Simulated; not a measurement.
**RbZn: single-point calculation**

- system: RbZn (Pm-3m, 2 atoms in the cell)
- method: DFT, r2SCAN, plane waves, PAW, no spin polarisation

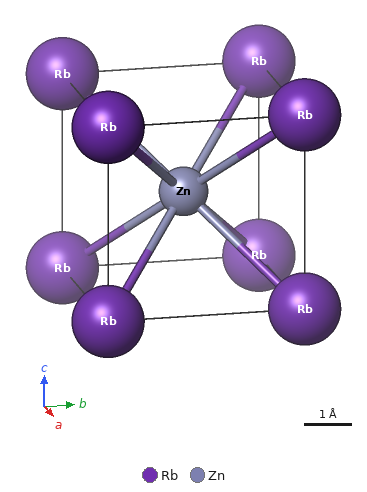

**Figure 1.** The structure as given in the input (ball-and-stick view of the cell of the calculation, seen slightly off an axis).

Input
```yaml
crystal:
  lattice:
    - [4.3550941077, 0.0, 0.0]
    - [0.0, 4.3550941077, 0.0]
    - [0.0, 0.0, 4.3550941077]
  atoms:
    - { symbol: Rb, position: [0.0, 0.0, 0.0] }
    - { symbol: Zn, position: [0.5, 0.5, 0.5] }
kpoints:
  mp_grid: { grid: [9, 9, 9] }
scf:
  occupations: { method: tetrahedron }
hamiltonian:
  xc: r2scan
  pseudopotentials: { kind: paw }
output:
  forces: true
  stress: true
  eigenvalues: true
  efg: { contact_densities: true }
  populations: true
```

Machine: 1 thread of Arm Neoverse V2, 24 GiB of memory available, shared host.

Run as:
```bash
dft run input.yaml --threads 1 --pin off --max-ram 2048MiB --backend cpu --events-out ev --progress --plain --runs-dir out
```

Log
```
Warning: output.forces, output.stress, relax.cell or npt_langevin: where a Kohn–Sham band that disperses or a degenerate level is filled in part under the method tetrahedron, the forces or the stress that this run publishes need not agree with its energy (scf.occupations.method in the input reference, under Limitations); prefer a smearing scheme for the forces or the stress
Rb: output.efg is read without spin–orbit coupling, which moves field gradients at and beside such atoms by some per cent and up to a factor of two; PAW files take it under magnetization.noncollinear and magnetization.spin_orbit
Engine: dft, aarch64-unknown-linux-gnu
Pseudopotentials: kind: paw
Pseudopotential: Rb, paw, valence charge 9, recommended cutoff 500 eV (meta_gga), Rb.paw
Pseudopotential: Zn, paw, valence charge 12, recommended cutoff 500 eV (meta_gga), Zn.paw
Functional definition: r2SCAN
  parameter k0 = 0.174
  parameter k1 = 0.065
  parameter a1 = 4.9479
  exchange = r2scan_x(k0 = k0, k1 = k1, a1 = a1)
  correlation = r2scan_c
Crystal: 2 atoms, lattice volume = 82.602 Å³
Basis set: ecut = 500 eV, 2103 PW (Γ), exchange–correlation on 128×128×128 points (64 copies of the dense FFT grid, shifted against one another)
Bands: 15, of which v1, the nominal top of the filled ones, is band 11 counted from 1 (10 counted from 0)
Symmetry: 48 space group operations
Space group: Pm-3m (ITA 221), of the structure as read, at distance tolerance 4.4e-5 Å
k-points: 35 of 729
Non-local potential: Rb, projectors of the file, l = 0: 3, l = 1: 2, l = 2: 2
Non-local potential: Zn, projectors of the file, l = 0: 2, l = 1: 2, l = 2: 3, l = 3: 1
PAW form: soft (Blöchl's): semilocal exchange-correlation on the pseudo side does not see the compensation charge
PAW frozen core: Rb, regenerated for the run's functional (the file was generated under x = pbe(κ = 0.804, μ = 0.2195149727645171), c = pbe(β = 0.06672455060314922))
PAW frozen core: Zn, regenerated for the run's functional (the file was generated under x = pbe(κ = 0.804, μ = 0.2195149727645171), c = pbe(β = 0.06672455060314922))
PAW one-centre angular grid: Rb, 302 points (default); XC on 160 Gauss nodes
PAW one-centre angular grid: Zn, 590 points (default); XC on 261 of its mesh's 2673 points in the sphere
Initial density: superposition of atomic densities (neutral atoms: chi_scale 0, normalization atom), corrected by the library's trained network
Initial wavefunctions: pseudopotential atomic-orbital guess
Functional: x = r2scan, c = r2scan; τ floored in thin density (d = 2e-4 eV/Å³)
SCF iter   1: F=—  HF=-6603.017353 eV  |F-HF|=—  |Δ(HF+E_count)|=         —  Δρ=1.02e-2  dr2=4.54e-2  dr2_τ=8.79e-4  ethr=1.77e-3  ⟨swp⟩=7.0  Hψ=3141  notcnv=0
preconditioner: auto → Kerker (q_TF=auto, 2.172 Å⁻¹)  [metal: no gap  n_scr=18 (ndim 8)  ℏωp=17.8 eV  f_vac=0.000]
SCF iter   2: F=—  HF=-6603.013261 eV  |F-HF|=—  |Δ(HF+E_count)|=   4.09e-3  Δρ=1.62e-3  dr2=9.90e-4  dr2_τ=2.49e-4  ethr=2.16e-4  ⟨swp⟩=2.1  Hψ=1190  notcnv=0  defer=4
SCF iter   3: F=—  HF=-6603.011299 eV  |F-HF|=—  |Δ(HF+E_count)|=   1.96e-3  Δρ=1.91e-3  dr2=1.89e-3  dr2_τ=4.35e-5  ethr=4.71e-6  ⟨swp⟩=2.0  Hψ=903  notcnv=0  defer=4
SCF iter   4: F=—  HF=-6603.011052 eV  |F-HF|=—  |Δ(HF+E_count)|=   2.47e-4  Δρ=3.92e-4  dr2=1.93e-4  dr2_τ=6.96e-6  ethr=4.71e-6  ⟨swp⟩=2.5  Hψ=925  notcnv=0  defer=4
SCF iter   5: F=—  HF=-6603.011083 eV  |F-HF|=—  |Δ(HF+E_count)|=   3.12e-5  Δρ=1.24e-4  dr2=1.83e-5  dr2_τ=2.36e-6  ethr=9.20e-7  ⟨swp⟩=2.5  Hψ=924  notcnv=0  defer=4
SCF iter   6: F=—  HF=-6603.011093 eV  |F-HF|=—  |Δ(HF+E_count)|=   9.66e-6  Δρ=3.43e-5  dr2=1.78e-6  dr2_τ=3.34e-7  ethr=8.74e-8  ⟨swp⟩=3.0  Hψ=1142  notcnv=0  defer=4
SCF iter   7: F=—  HF=-6603.011097 eV  |F-HF|=—  |Δ(HF+E_count)|=   3.62e-6  Δρ=1.43e-5  dr2=1.92e-7  dr2_τ=5.11e-9  ethr=8.48e-9  ⟨swp⟩=3.9  Hψ=974  notcnv=0  defer=4
SCF iter   8: F=-6603.011099 eV  HF=-6603.011099 eV  |F-HF|=2.65e-8  |Δ(HF+E_count)|=   2.16e-6  Δρ=3.54e-6  dr2=1.49e-8  dr2_τ=1.46e-10  ethr=4.76e-10  ⟨swp⟩=5.3  Hψ=1920  notcnv=0
SCF 1 converged in 8 iterations: F = -6603.011099 eV  dr2 = 1.49e-8
  greatest PAW one-centre occupation: 0.983 electrons in one spin orbital (limit 2), on the Zn atom at site 1 (counted from 0), in its partial waves of l = 2
```

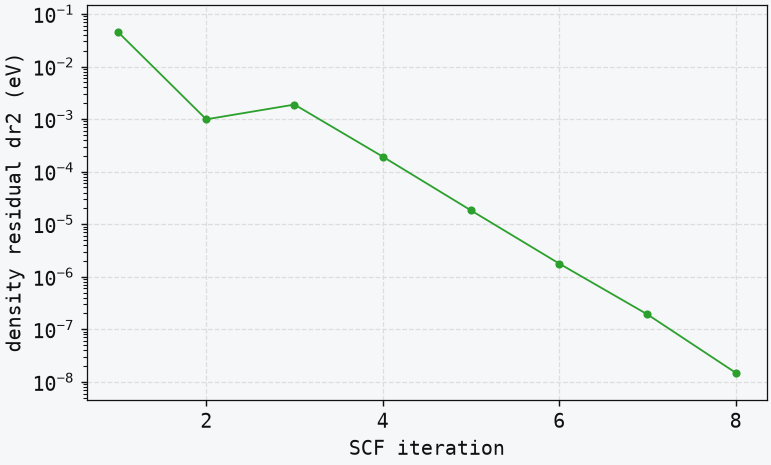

**Figure 2.** Convergence of the self-consistent field: density residual dr2 against the SCF iteration. The residual falls almost steadily, with no more than small rises.

```
SCF converged after 8 iterations
Stability not checked: this state was not tested for a lower state beside it, because cold or Methfessel-Paxton smearing, or corrected tetrahedra, fill the levels in a way that the test cannot read (fill_not_monotonic; see scf.lower_state_search)
Free energy (F): -6603.011099 eV
Harris-Foulkes:  -6603.011099 eV  (|F-HF|=2.65e-8)
Internal energy: -6603.011044 eV  (E = F + TS)
E sigma→0 (E₀):  -6603.011099 eV
Entropy (-TS):   -0.000055 eV (-0.027 meV/atom)
Fermi energy:    4.475076 eV
--- Per-component energies (eV) ---
  E_band       = -128.190905
  E_kinetic    = 321.175143
  E_local      = -2679.186521  (includes V_loc(G=0)·N_el)
  E_nonlocal   = 787.432979
  E_hartree    = 1037.652954
  E_xc         = -246.190600
  E_vxc        = -201.627755  (∫ρ·V_xc dr)
  E_paw        = -4481.815096  (= ΣΔE_a)
  E_vpaw       = -442.869205  (= ΣTr[D̂ρ^β])
  E_aug_tail   = -0.000047  (compensation charges beyond the density's cutoff)
  E_vtau       = 11.573628  (kinetic-family band-sum trace: ∫τ·v_τ [+ j·A + Jᵃ·Aᵃ] dr)
  E_ewald      = -1341.750310
  E_core_change = -0.329546  (= ΣΔE_core)
  E_smearing   = -0.000055  (= −TS)
  E_closure    = -0.000000  (closes the sum)
  Σ components = -6603.011099   (vs F -6603.011099, Δ=0.00e0)
--- Forces (eV/Å), atoms counted from 1 ---
  atom   1  Rb    -0.00000000     0.00000000    -0.00000000
  atom   2  Zn    -0.00000000    -0.00000000    -0.00000000
  max |Σ_I F_I| component: 7.59e-30 eV/Å
--- Stress (GPa, compression-positive) ---
        0.015204      -0.000000       0.000000
        0.000000       0.015204       0.000000
        0.000000       0.000000       0.015204
  P = ⅓ Tr σ = 0.0152 GPa (0.152 kbar)
--- PAW observables at the nuclei: V_zz in 10²¹ V/m², potentials from the cell's mean, atoms counted from 1 ---
  atom   1  Rb V_zz =    -0.000000   η = 0.0000   by run symmetry: forbidden
            electrostatic potential = -5301.949706 V   contact ρ = 361696.129493 e/Å³
  atom   2  Zn V_zz =    +0.000000   η = 0.0000   by run symmetry: forbidden
            electrostatic potential = -3939.055423 V   contact ρ = 166492.718936 e/Å³
--- Band table (eV; the first three rows and the last of 35) ---
  k-point 0: bands = ["-24.9683", "-8.4393", "-8.4393", "-8.4393", "-3.2528", "-3.2528", "-3.2140", "-3.2140", "-3.2140", "-0.8037", "7.2247", "7.2247", "7.7052", "7.7052", "7.7052"]
  k-point 1: bands = ["-24.9671", "-8.4684", "-8.4369", "-8.4369", "-3.2522", "-3.2476", "-3.2147", "-3.2147", "-3.2138", "-0.6965", "6.3320", "7.2999", "7.6497", "7.6497", "8.1535"]
  k-point 2: bands = ["-24.9641", "-8.5408", "-8.4307", "-8.4307", "-3.2508", "-3.2348", "-3.2164", "-3.2164", "-3.2132", "-0.3938", "5.0907", "7.5092", "7.5092", "7.5158", "8.8302"]
  k-point 34: bands = ["-24.9397", "-8.5924", "-8.5911", "-8.5911", "-3.2294", "-3.2275", "-3.2275", "-3.1869", "-3.1869", "1.7484", "4.4615", "4.4615", "4.6537", "9.2510", "9.4709"]
--- Löwdin populations: 2 sites ---
  site symbol       q [e]
     0     Rb      8.9934
     1     Zn     11.7338
  spilling = 0.012989 (of n_electrons = 21.000000)
```

File populations.tsv
```
# site	symbol	l	j	q
# orbitals = lowdin
# n_electrons = 21.000000
# spilling = 0.012989
0	Rb	0_4S	-	1.984462
0	Rb	0_5S	-	1.015619
0	Rb	1_4P	-	5.993315
1	Zn	0_4S	-	1.736490
1	Zn	2_3D	-	9.997350
```

Key numbers

```csv
quantity,value
outcome,converged
space group (tolerance 0.01 Å),Pm-3m (221)
electrons treated,21
free energy,−6603.0111 eV
Fermi energy,4.475 eV
pressure,0.02 GPa
largest force (length of the vector),under 0.001 eV/Å
wall time,7.4 s
peak memory,0.5 GiB
```

Settings chosen away from the usual ones: scf.occupations.width = null, scf.occupations.method = "tetrahedron". The program warns: the field gradients leave out spin–orbit coupling; forces and stress from tetrahedron occupations may miss the slope of the energy.
